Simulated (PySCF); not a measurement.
**Geometry relaxation, with input and output: C$_{4}$H$_{3}$ (charge +1)**

C$_{4}$H$_{3}$, charge +1, computed with PBE0-D3(BJ)/def2-SVP geometry optimisation, gas phase (PySCF 2.14.0).

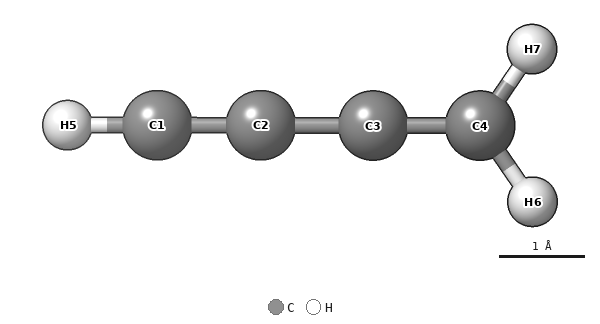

Fig. 1: The input geometry (ball-and-stick view, seen on its broad side; atoms are numbered from 1 in the order of the input). Bond lengths as drawn: C–C 1.22 to 1.33 Å and C–H 1.06 to 1.09 Å.

### Input
```
{"job": {"xc": "PBE0", "basis": "def2-SVP", "d3": "d3bj", "grid": 1, "kind": "geom"}, "charge": 1, "multiplicity": 1}
C      2.520567    -0.176956     0.251826
C      1.354297     0.096917     0.015708
C      0.088550     0.392857    -0.243254
C     -1.116580     0.676357    -0.488283
H      3.533528    -0.414827     0.457251
H     -1.788640     0.055734    -1.079411
H     -1.618096     1.575995    -0.133997
```

The first line tells a small driver script what to run in PySCF; the rest is the geometry in Å.

Machine: 1 CPU thread, shared host.

Command:
```bash
OMP_NUM_THREADS=1 python <driver script> task.json out
```

### What the program printed
```
step   0  E = -153.46829695  max force = 0.027559
step   1  E = -153.47067506  max force = 0.002554
step   2  E = -153.47073129  max force = 0.000297
step   3  E = -153.47073161  max force = 0.000039
optimisation converged
```

### Trajectory as extended XYZ (Å, eV, eV/Å), 4 frames, from step=0 to step=3
```
7
Properties=species:S:1:pos:R:3:forces:R:3 step=0 energy=-4176.08507
C     2.5206   -0.1770    0.2518   -0.0958   0.0232  -0.0156
C     1.3543    0.0969    0.0157   -0.7223   0.1668  -0.1537
C     0.0886    0.3929   -0.2432    1.3451  -0.3157   0.2777
C    -1.1166    0.6764   -0.4883   -1.4171   0.3333  -0.2894
H     3.5335   -0.4148    0.4572    0.9715  -0.2281   0.1972
H    -1.7886    0.0557   -1.0794   -0.1009  -0.5522  -0.3567
H    -1.6181    1.5760   -0.1340    0.0194   0.5726   0.3405
7
Properties=species:S:1:pos:R:3:forces:R:3 step=1 energy=-4176.14978
C     2.5173   -0.1763    0.2521    0.1314  -0.0321   0.0253
C     1.3415    0.0999    0.0119    0.0875  -0.0207   0.0182
C     0.0775    0.3966   -0.2463   -0.0947   0.0218  -0.0196
C    -1.1510    0.6859   -0.4968    0.0915  -0.0201   0.0190
H     3.5576   -0.4207    0.4635   -0.1276   0.0307  -0.0243
H    -1.7689    0.0022   -1.1063   -0.0355   0.0747   0.0314
H    -1.5900    1.6198   -0.1018   -0.0526  -0.0542  -0.0500
7
Properties=species:S:1:pos:R:3:forces:R:3 step=2 energy=-4176.15131
C     2.5210   -0.1778    0.2545    0.0121  -0.0026   0.0026
C     1.3455    0.0986    0.0136   -0.0050   0.0007  -0.0022
C     0.0801    0.3962   -0.2460    0.0111  -0.0020   0.0039
C    -1.1473    0.6854   -0.4971   -0.0153   0.0029  -0.0051
H     3.5580   -0.4214    0.4663   -0.0124   0.0028  -0.0015
H    -1.7753    0.0109   -1.1051    0.0062   0.0056   0.0056
H    -1.5996    1.6152   -0.1099    0.0033  -0.0073  -0.0033
7
Properties=species:S:1:pos:R:3:forces:R:3 step=3 energy=-4176.15132
C     2.5206   -0.1778    0.2565   -0.0020   0.0003  -0.0006
C     1.3453    0.0986    0.0144    0.0013  -0.0001  -0.0003
C     0.0803    0.3963   -0.2462   -0.0003  -0.0001   0.0010
C    -1.1470    0.6855   -0.4985    0.0014  -0.0001  -0.0009
H     3.5570   -0.4214    0.4692    0.0009  -0.0002   0.0012
H    -1.7742    0.0108   -1.1066   -0.0003  -0.0010  -0.0007
H    -1.5996    1.6151   -0.1122   -0.0009   0.0012   0.0001
```

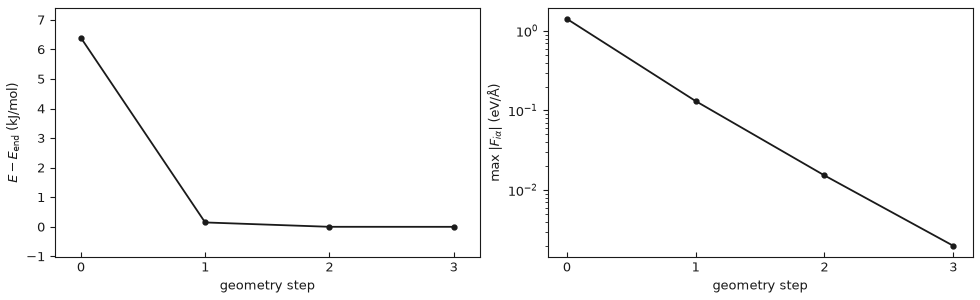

Fig. 2: Progress of the relaxation, step by step (steps are counted from 0).

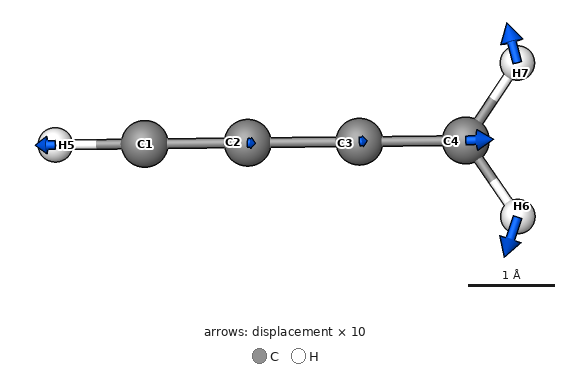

Fig. 3: The starting structure with the displacements as blue arrows, magnified 10 times (ball-and-stick view, seen at a tilt). The two geometries are laid on each other by the best rigid fit. The atom that moves furthest after the best rigid fit is H6 (0.052 Å). Largest moves by element: H 0.052 Å, C 0.034 Å. Among the contacts that change: C1–H5 1.061 → 1.086 Å, C3–C4 1.262 → 1.286 Å, C4–H6 1.089 → 1.104 Å, C1–C2 1.221 → 1.231 Å. Among the angles that change: H6–C4–H7 111.3° → 118.3°, C3–C4–H6 124.5° → 120.9°, C3–C4–H7 124.2° → 120.8°. After 3 geometry steps the energy has fallen by 6.39 kJ/mol. Largest force component: 1.4 eV/Å at the start, 0.002 eV/Å at the end. (Atoms are counted from 1 in the order of the input.)

### Key numbers

```tsv
quantity	value
outcome	converged
total energy	−153.470732 hartree
point group	C2v
wall time	7.5 s
peak memory	0.43 GiB
```

Hardware: one thread of Arm Neoverse N1. The machine was shared with other jobs.
